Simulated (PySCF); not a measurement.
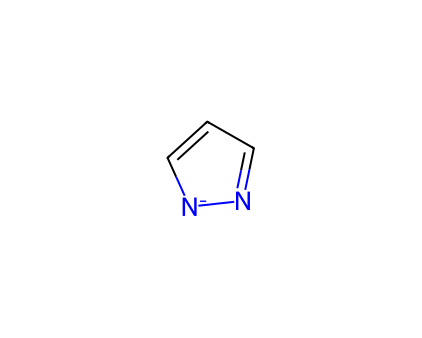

The drawing above gives the connectivity. The species has charge −1 and is a spin singlet. Computed geometry: PBE0-D3(BJ)/def2-SVP optimisation. No frequency run is at hand to confirm it as a minimum.

What does the molecule look like in three dimensions?

The species is C₃H₃N₂⁻. Its SMILES string is `c1cn[n-]c1`. Independent rings (smallest set): 1 of 5 members, 1 of them aromatic. The point group is C2v. All atoms lie on one plane. Coordination: 3 C trigonal planar; 2 N bent.

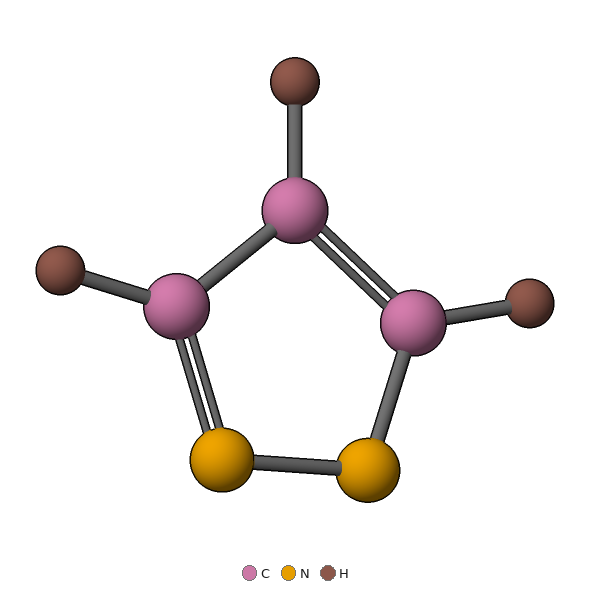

The PBE0-D3(BJ)/def2-SVP geometry optimisation behind this (8 atoms in its input) needed 12 s (wall time) on one thread (processor not recorded).
